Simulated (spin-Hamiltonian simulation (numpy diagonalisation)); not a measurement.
# O₂⁻: spin levels against field

Levels of a spin Hamiltonian for the superoxide ion O₂⁻ with the field along y. Spin S = 1/2; g = 1.9794, 2.0076 and 2.3431 along x, y and z; A(¹⁷O) = −210, 30.0 and 30.0 MHz along x, y and z.

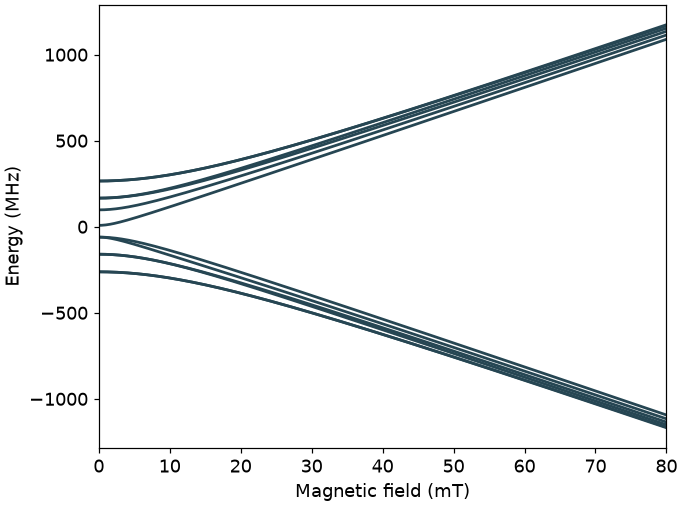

The diagram has 12 levels: 2S + 1 = 2 for the electron spin times 2I + 1 = 6 for the ¹⁷O nucleus. At zero field they fall into seven groups between 0 and 528 MHz above the lowest. The splitting comes from the hyperfine coupling alone. Towards strong fields the slopes approach ±g μ_B/2h = ±14.0 GHz/T.

Unless a measurement is named, the values are calculated.
